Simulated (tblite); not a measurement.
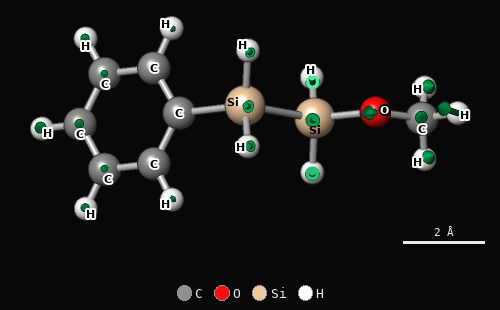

This is a relaxation of C₇H₁₂OSi₂. The starting structure is drawn; green arrows show the displacements, magnified 2 times. The two geometries are superimposed by the best rigid fit.

Style: ball-and-stick. Shown from a free direction.

All numbers below come from tblite, GFN2-xTB geometry optimisation, gas phase. 

Which element moves most?

Answer. Hydrogen: up to 0.48 Å, against 0.30 Å for silicon.

What did the optimiser do to the structure, and how much energy did it gain?

Answer. The atom that moves furthest after the best rigid fit is an H atom (0.48 Å). Largest moves by element: H 0.48 Å, Si 0.30 Å, O 0.26 Å, C 0.20 Å. Some distances before and after: O–Si 1.687 → 1.626 Å, Si–Si 2.328 → 2.299 Å, C–O 1.417 → 1.393 Å, C–C 1.405 → 1.383 Å. Bond angles that change, for instance: C–O–Si 117.2° → 128.4°, O–Si–Si 110.4° → 99.9°, Si–Si–H 110.9° → 117.0°. After 73 geometry steps the energy has fallen by 0.237 eV.

The GFN2-xTB geometry optimisation behind this (22 atoms in its input) took 1.4 s on one thread of Arm Neoverse N1, with a peak memory of 0.18 GiB. The host was shared with other jobs, which can slow a run.
